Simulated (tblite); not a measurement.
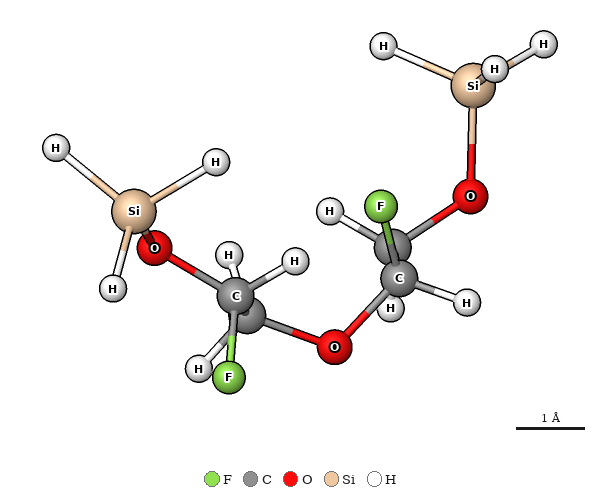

*The input geometry (ball-and-stick view, seen at a tilt).*

Bond lengths as drawn: C–C 1.54 to 1.55 Å, C–F 1.36 Å, C–H 1.08 to 1.10 Å, C–O 1.41 to 1.44 Å, H–Si 1.47 to 1.50 Å and O–Si 1.66 Å.

Geometry relaxation, with input and output: C4H12F2O3Si2 (part 1 of 2)

System: C4H12F2O3Si2.
Method: GFN2-xTB geometry optimisation, gas phase (tblite 0.8.0).

### The program's output
```
step      E/eV     max force
  0   -1086.08187    1.408
  1   -1086.20071    0.775
  2   -1086.25639    0.480
  3   -1086.28936    0.445
  4   -1086.31709    0.349
  5   -1086.33927    0.338
  6   -1086.36995    0.407
  7   -1086.39576    0.346
  8   -1086.41256    0.233
  9   -1086.42228    0.189
 10   -1086.43016    0.184
 11   -1086.43763    0.181
 12   -1086.44337    0.143
 13   -1086.44707    0.124
 14   -1086.45033    0.127
 15   -1086.45413    0.167
 16   -1086.45767    0.145
 17   -1086.46024    0.101
 18   -1086.46229    0.119
 19   -1086.46442    0.113
 20   -1086.46665    0.113
 21   -1086.46864    0.096
 22   -1086.47025    0.103
 23   -1086.47180    0.103
 24   -1086.47353    0.102
 25   -1086.47533    0.090
 26   -1086.47703    0.120
 27   -1086.47871    0.128
 28   -1086.48046    0.106
 29   -1086.48210    0.089
 30   -1086.48331    0.067
 31   -1086.48411    0.080
 32   -1086.48478    0.074
 33   -1086.48551    0.062
 34   -1086.48639    0.081
 35   -1086.48738    0.076
 36   -1086.48846    0.075
 37   -1086.48955    0.084
 38   -1086.49057    0.079
 39   -1086.49142    0.053
 40   -1086.49210    0.059
 41   -1086.49267    0.068
 42   -1086.49321    0.065
 43   -1086.49374    0.063
 44   -1086.49430    0.060
 45   -1086.49494    0.062
 46   -1086.49566    0.061
 47   -1086.49636    0.075
 48   -1086.49698    0.076
 49   -1086.49758    0.066
 50   -1086.49829    0.054
 51   -1086.49915    0.054
 52   -1086.50002    0.063
 53   -1086.50073    0.062
 54   -1086.50125    0.046
 55   -1086.50170    0.041
 56   -1086.50219    0.044
 57   -1086.50271    0.048
 58   -1086.50328    0.055
 59   -1086.50395    0.061
 60   -1086.50476    0.063
 61   -1086.50559    0.057
 62   -1086.50632    0.067
 63   -1086.50701    0.066
 64   -1086.50786    0.069
 65   -1086.50910    0.068
 66   -1086.51066    0.071
 67   -1086.51210    0.062
 68   -1086.51319    0.059
 69   -1086.51411    0.063
 70   -1086.51481    0.076
 71   -1086.51523    0.105
 72   -1086.51638    0.067
 73   -1086.51740    0.075
 74   -1086.51843    0.085
 75   -1086.51965    0.082
 76   -1086.52109    0.089
 77   -1086.52240    0.071
 78   -1086.52341    0.073
 79   -1086.52379    0.105
 80   -1086.52478    0.097
 81   -1086.52563    0.055
 82   -1086.52692    0.045
 83   -1086.52750    0.050
 84   -1086.52831    0.059
 85   -1086.52886    0.054
 86   -1086.52927    0.043
 87   -1086.52970    0.045
 88   -1086.53006    0.030
 89   -1086.53006    0.030
 90   -1086.53015    0.026
 91   -1086.53033    0.024
 92   -1086.53040    0.023
 93   -1086.53054    0.026
 94   -1086.53065    0.030
 95   -1086.53079    0.025
 96   -1086.53093    0.026
 97   -1086.53105    0.026
 98   -1086.53116    0.023
 99   -1086.53128    0.025
100   -1086.53141    0.026
101   -1086.53153    0.025
102   -1086.53164    0.023
103   -1086.53177    0.024
104   -1086.53198    0.035
105   -1086.53225    0.040
106   -1086.53252    0.034
107   -1086.53274    0.036
108   -1086.53294    0.035
109   -1086.53318    0.033
110   -1086.53341    0.032
111   -1086.53356    0.021
112   -1086.53366    0.020
113   -1086.53375    0.021
114   -1086.53386    0.025
115   -1086.53398    0.022
116   -1086.53408    0.023
117   -1086.53418    0.027
118   -1086.53429    0.025
119   -1086.53443    0.025
120   -1086.53456    0.021
121   -1086.53471    0.027
122   -1086.53491    0.035
123   -1086.53516    0.039
124   -1086.53546    0.042
125   -1086.53574    0.034
126   -1086.53602    0.033
127   -1086.53630    0.041
128   -1086.53661    0.042
129   -1086.53689    0.038
130   -1086.53711    0.036
131   -1086.53734    0.033
132   -1086.53761    0.041
133   -1086.53787    0.035
134   -1086.53806    0.033
135   -1086.53816    0.025
136   -1086.53826    0.026
137   -1086.53835    0.023
138   -1086.53847    0.025
139   -1086.53857    0.030
140   -1086.53871    0.026
141   -1086.53884    0.027
142   -1086.53897    0.021
143   -1086.53906    0.022
144   -1086.53916    0.021
145   -1086.53925    0.022
146   -1086.53934    0.022
147   -1086.53944    0.023
148   -1086.53953    0.029
149   -1086.53965    0.032
150   -1086.53979    0.026
151   -1086.53994    0.028
152   -1086.54009    0.025
153   -1086.54022    0.024
154   -1086.54033    0.019
155   -1086.54041    0.021
156   -1086.54049    0.027
157   -1086.54057    0.021
158   -1086.54068    0.020
159   -1086.54072    0.017
160   -1086.54081    0.019
161   -1086.54087    0.016
162   -1086.54092    0.015
163   -1086.54097    0.016
164   -1086.54104    0.017
165   -1086.54110    0.018
166   -1086.54116    0.016
167   -1086.54121    0.017
168   -1086.54127    0.018
169   -1086.54136    0.021
170   -1086.54146    0.025
171   -1086.54158    0.024
172   -1086.54170    0.023
173   -1086.54180    0.020
174   -1086.54188    0.020
175   -1086.54195    0.020
176   -1086.54202    0.024
177   -1086.54209    0.026
178   -1086.54218    0.019
179   -1086.54228    0.017
180   -1086.54232    0.017
181   -1086.54239    0.015
182   -1086.54246    0.017
183   -1086.54253    0.018
184   -1086.54260    0.019
185   -1086.54268    0.019
186   -1086.54278    0.021
187   -1086.54291    0.031
188   -1086.54307    0.034
189   -1086.54322    0.029
190   -1086.54336    0.022
191   -1086.54349    0.026
192   -1086.54364    0.025
193   -1086.54381    0.029
194   -1086.54399    0.031
195   -1086.54415    0.031
196   -1086.54424    0.038
197   -1086.54443    0.025
198   -1086.54457    0.025
199   -1086.54469    0.028
200   -1086.54480    0.026
201   -1086.54498    0.029
202   -1086.54531    0.037
203   -1086.54587    0.055
204   -1086.54659    0.074
205   -1086.54725    0.084
206   -1086.54736    0.107
207   -1086.54866    0.068
208   -1086.54940    0.054
209   -1086.55048    0.071
210   -1086.55160    0.075
211   -1086.55297    0.074
212   -1086.55372    0.152
213   -1086.55628    0.129
214   -1086.55838    0.087
215   -1086.56008    0.122
216   -1086.56238    0.074
217   -1086.56390    0.068
218   -1086.56632    0.089
219   -1086.56779    0.095
220   -1086.57030    0.117
221   -1086.57285    0.108
222   -1086.57440    0.162
223   -1086.57761    0.112
224   -1086.58012    0.109
225   -1086.58357    0.127
226   -1086.58558    0.119
227   -1086.58806    0.107
228   -1086.59102    0.120
229   -1086.59283    0.130
230   -1086.59453    0.114
231   -1086.59590    0.097
232   -1086.59726    0.083
233   -1086.59831    0.087
234   -1086.59953    0.057
235   -1086.60051    0.057
236   -1086.60155    0.059
237   -1086.60254    0.063
238   -1086.60357    0.071
239   -1086.60479    0.084
240   -1086.60650    0.083
241   -1086.60844    0.104
242   -1086.61021    0.102
243   -1086.61163    0.085
244   -1086.61299    0.074
245   -1086.61437    0.084
246   -1086.61578    0.074
247   -1086.61691    0.080
248   -1086.61779    0.078
249   -1086.61868    0.062
250   -1086.61974    0.061
251   -1086.62075    0.061
252   -1086.62149    0.061
253   -1086.62200    0.068
254   -1086.62251    0.056
255   -1086.62307    0.062
256   -1086.62361    0.049
257   -1086.62402    0.056
258   -1086.62439    0.058
259   -1086.62483    0.049
260   -1086.62538    0.057
261   -1086.62602    0.063
262   -1086.62675    0.072
263   -1086.62764    0.081
264   -1086.62878    0.090
265   -1086.63040    0.107
266   -1086.63256    0.111
267   -1086.63512    0.116
268   -1086.63773    0.114
269   -1086.64028    0.122
270   -1086.64246    0.097
271   -1086.64440    0.128
272   -1086.64609    0.090
273   -1086.64768    0.133
274   -1086.64895    0.137
275   -1086.65029    0.085
276   -1086.65217    0.069
277   -1086.65311    0.064
278   -1086.65477    0.070
279   -1086.65566    0.060
280   -1086.65663    0.060
281   -1086.65759    0.065
282   -1086.65849    0.064
283   -1086.65918    0.052
284   -1086.65974    0.046
285   -1086.66033    0.049
286   -1086.66082    0.060
287   -1086.66160    0.068
288   -1086.66236    0.067
289   -1086.66309    0.055
290   -1086.66370    0.052
291   -1086.66424    0.051
292   -1086.66474    0.052
293   -1086.66519    0.049
294   -1086.66557    0.046
295   -1086.66594    0.048
296   -1086.66649    0.051
297   -1086.66691    0.050
298   -1086.66732    0.045
299   -1086.66760    0.035
300   -1086.66784    0.034
301   -1086.66810    0.042
302   -1086.66840    0.039
303   -1086.66874    0.044
304   -1086.66909    0.039
305   -1086.66946    0.043
306   -1086.66985    0.045
307   -1086.67025    0.035
308   -1086.67066    0.044
309   -1086.67110    0.047
310   -1086.67162    0.059
311   -1086.67217    0.062
312   -1086.67266    0.042
313   -1086.67305    0.037
314   -1086.67342    0.044
315   -1086.67379    0.050
316   -1086.67410    0.043
317   -1086.67426    0.057
318   -1086.67457    0.031
319   -1086.67482    0.027
320   -1086.67507    0.028
321   -1086.67524    0.024
322   -1086.67537    0.026
323   -1086.67553    0.031
324   -1086.67574    0.040
325   -1086.67597    0.052
326   -1086.67622    0.039
327   -1086.67649    0.041
328   -1086.67679    0.036
329   -1086.67704    0.040
330   -1086.67721    0.036
331   -1086.67730    0.036
332   -1086.67745    0.023
333   -1086.67761    0.020
334   -1086.67777    0.025
335   -1086.67786    0.020
336   -1086.67795    0.019
337   -1086.67806    0.022
338   -1086.67819    0.023
339   -1086.67831    0.032
340   -1086.67841    0.027
341   -1086.67849    0.024
342   -1086.67857    0.022
343   -1086.67865    0.017
344   -1086.67872    0.018
345   -1086.67879    0.018
346   -1086.67887    0.023
347   -1086.67895    0.023
348   -1086.67902    0.019
349   -1086.67910    0.019
350   -1086.67921    0.022
351   -1086.67933    0.029
352   -1086.67945    0.030
353   -1086.67956    0.030
354   -1086.67966    0.031
355   -1086.67978    0.028
356   -1086.67994    0.023
357   -1086.68008    0.023
358   -1086.68018    0.025
359   -1086.68034    0.029
360   -1086.68050    0.031
361   -1086.68065    0.027
362   -1086.68077    0.028
363   -1086.68088    0.029
364   -1086.68100    0.033
365   -1086.68113    0.028
366   -1086.68125    0.023
367   -1086.68131    0.018
368   -1086.68138    0.019
369   -1086.68145    0.023
370   -1086.68153    0.023
371   -1086.68161    0.023
372   -1086.68170    0.021
373   -1086.68180    0.022
374   -1086.68192    0.026
375   -1086.68205    0.027
376   -1086.68219    0.023
377   -1086.68233    0.024
378   -1086.68248    0.029
379   -1086.68265    0.035
380   -1086.68284    0.033
381   -1086.68301    0.024
382   -1086.68315    0.035
383   -1086.68329    0.037
384   -1086.68345    0.033
385   -1086.68360    0.038
386   -1086.68373    0.034
387   -1086.68388    0.040
388   -1086.68402    0.035
389   -1086.68418    0.033
390   -1086.68429    0.024
391   -1086.68440    0.024
392   -1086.68450    0.026
393   -1086.68461    0.023
394   -1086.68467    0.017
395   -1086.68471    0.014
396   -1086.68474    0.013
397   -1086.68479    0.014
398   -1086.68482    0.015
399   -1086.68484    0.010
400   -1086.68487    0.012
401   -1086.68490    0.011
402   -1086.68492    0.015
403   -1086.68494    0.012
404   -1086.68495    0.012
405   -1086.68497    0.010
406   -1086.68498    0.009
407   -1086.68498    0.009
408   -1086.68499    0.006
409   -1086.68500    0.009
410   -1086.68501    0.009
411   -1086.68503    0.010
412   -1086.68504    0.008
413   -1086.68505    0.008
414   -1086.68507    0.011
415   -1086.68509    0.015
416   -1086.68511    0.013
417   -1086.68513    0.011
418   -1086.68515    0.011
419   -1086.68518    0.018
420   -1086.68522    0.022
421   -1086.68526    0.017
422   -1086.68530    0.016
423   -1086.68532    0.013
424   -1086.68534    0.013
425   -1086.68536    0.012
426   -1086.68538    0.010
427   -1086.68539    0.008
428   -1086.68540    0.010
429   -1086.68542    0.011
430   -1086.68543    0.009
431   -1086.68545    0.009
432   -1086.68546    0.010
433   -1086.68547    0.008
434   -1086.68548    0.007
435   -1086.68550    0.008
436   -1086.68551    0.007
437   -1086.68551    0.006
438   -1086.68552    0.005
439   -1086.68553    0.007
440   -1086.68554    0.009
441   -1086.68555    0.007
442   -1086.68556    0.006
443   -1086.68556    0.004
444   -1086.68557    0.004
```

### Trajectory as extended XYZ (Å, eV, eV/Å), 12 frames, from step=0 to step=444
```
23
Properties=species:S:1:pos:R:3:forces:R:3 step=0 energy=-1086.08187
F    -2.9730   -0.8851    1.3395   -0.1330  -0.0200   0.2680
C    -2.0565   -0.1927    0.6060   -0.0950  -0.0390  -1.2100
C    -1.0019   -1.2045    0.1012   -0.0350  -0.0910  -0.3710
O    -0.1145   -1.6336    1.1145    0.6440   0.4640   0.2540
C     1.0435   -0.8237    1.2795   -0.6340  -0.5370  -0.9530
F     0.6760    0.4683    1.0451    0.3090   0.4230   0.1200
C     2.1566   -1.2237    0.2866    1.1130  -0.2510   0.7480
O     3.4392   -0.6807    0.6420   -1.1780   0.2600  -0.7270
Si    3.8438    0.8460    0.1365   -0.0500   0.3150   0.2580
O    -2.7255    0.3866   -0.4870    0.5080   0.0560   1.1030
Si   -3.7942    1.6138   -0.1767   -0.3510   0.5790   0.1300
H    -1.6002    0.5505    1.2730   -0.2010   0.0210  -0.0780
H    -1.5424   -2.0905   -0.2527    0.0600  -0.0030   0.1910
H    -0.4550   -0.7963   -0.7609   -0.1870   0.1640   0.1750
H     1.3928   -0.8896    2.3075   -0.0190  -0.1400   0.2010
H     1.8823   -0.9730   -0.7307   -0.0680   0.3720  -0.1830
H     2.2631   -2.3148    0.3174   -0.0300   0.0340   0.2070
H     5.3024    1.0286    0.2576   -0.4010  -0.3880   0.0600
H     3.4227    1.0221   -1.2719    0.0540  -0.0850   0.2470
H     3.1409    1.8370    0.9936    0.1780  -0.2660  -0.2640
H    -5.0026    1.0909    0.5020    0.3490   0.0590  -0.1290
H    -4.1798    2.2634   -1.4509    0.3690  -0.4870   0.2630
H    -3.1225    2.6280    0.7041   -0.2040  -0.4410  -0.3100
23
Properties=species:S:1:pos:R:3:forces:R:3 step=40 energy=-1086.49210
F    -3.0441   -0.9344    1.3675    0.0190  -0.0150   0.0050
C    -2.0740   -0.2120    0.7033    0.0040   0.0380  -0.0220
C    -1.0179   -1.1802    0.1465   -0.0270   0.0050   0.0060
O    -0.0945   -1.5713    1.1468   -0.0080   0.0210  -0.0040
C     1.0738   -0.8402    1.2341   -0.0050  -0.0120   0.0010
F     0.8108    0.5076    1.1129   -0.0030   0.0220   0.0050
C     2.1285   -1.2364    0.1920    0.0180   0.0070  -0.0230
O     3.3452   -0.6207    0.4216   -0.0220   0.0190   0.0020
Si    3.8156    0.9145    0.1256    0.0000  -0.0060   0.0110
O    -2.6452    0.4888   -0.3069    0.0080  -0.0110  -0.0390
Si   -3.8050    1.6462   -0.1935   -0.0010   0.0120  -0.0050
H    -1.6311    0.4476    1.4636    0.0010   0.0100   0.0400
H    -1.5210   -2.0876   -0.1942    0.0120  -0.0150   0.0060
H    -0.5374   -0.6843   -0.7019    0.0220  -0.0390   0.0390
H     1.4760   -0.9937    2.2435    0.0050   0.0100   0.0400
H     1.7529   -1.0020   -0.8103    0.0080   0.0200  -0.0370
H     2.2695   -2.3195    0.2800   -0.0020   0.0000  -0.0450
H     5.2326    0.7392    0.4018   -0.0240  -0.0060   0.0210
H     3.5479    1.2681   -1.2724   -0.0250  -0.0150   0.0050
H     3.1505    1.8859    0.9934    0.0320  -0.0260  -0.0130
H    -5.0102    1.1070    0.4286   -0.0180  -0.0020  -0.0050
H    -3.9246    1.9376   -1.6127    0.0090  -0.0110   0.0140
H    -3.3029    2.7668    0.6059    0.0000  -0.0050  -0.0020
23
Properties=species:S:1:pos:R:3:forces:R:3 step=80 energy=-1086.52478
F    -3.0932   -0.8342    1.4965   -0.0080   0.0360  -0.0010
C    -2.0616   -0.2209    0.8114   -0.0310  -0.0070   0.0040
C    -1.0510   -1.2964    0.3820   -0.0160   0.0050   0.0190
O    -0.0469   -1.5280    1.3521    0.0210   0.0470  -0.0050
C     1.0893   -0.7633    1.2601    0.0570   0.0210  -0.0170
F     0.7856    0.5865    1.3879    0.0010  -0.0640   0.0080
C     1.9000   -0.9442   -0.0331   -0.0050   0.0030  -0.0310
O     3.2340   -0.6358    0.1645   -0.0510  -0.0770   0.0290
Si    3.9459    0.8308    0.1664   -0.0350  -0.0100  -0.0290
O    -2.5501    0.4057   -0.2873   -0.0160   0.0140   0.0300
Si   -3.7432    1.5325   -0.3570    0.0010  -0.0150   0.0200
H    -1.6230    0.4901    1.5291    0.0120  -0.0600  -0.0240
H    -1.5813   -2.2420    0.2566   -0.0320  -0.0320   0.0280
H    -0.6328   -0.9902   -0.5788    0.0120  -0.0040  -0.0150
H     1.7122   -1.0211    2.1255   -0.0010  -0.0020   0.0190
H     1.4691   -0.3108   -0.8165    0.0210   0.0040  -0.0420
H     1.8268   -1.9969   -0.3334    0.0300   0.0310   0.0240
H     5.3043    0.3792    0.3904    0.0710  -0.0170   0.0240
H     3.7491    1.4612   -1.1407   -0.0150   0.0520  -0.0150
H     3.4140    1.7008    1.2097    0.0040   0.0410   0.0280
H    -5.0118    0.9655    0.0946    0.0160   0.0130  -0.0140
H    -3.6484    1.7765   -1.7857   -0.0300   0.0290  -0.0210
H    -3.3918    2.6820    0.4811   -0.0060  -0.0080  -0.0180
```

Time and hardware: the GFN2-xTB geometry optimisation behind this (23 atoms in its input) needed 4.7 s (wall time) on one thread of Arm Neoverse V1. The host was shared, so the time is rough.
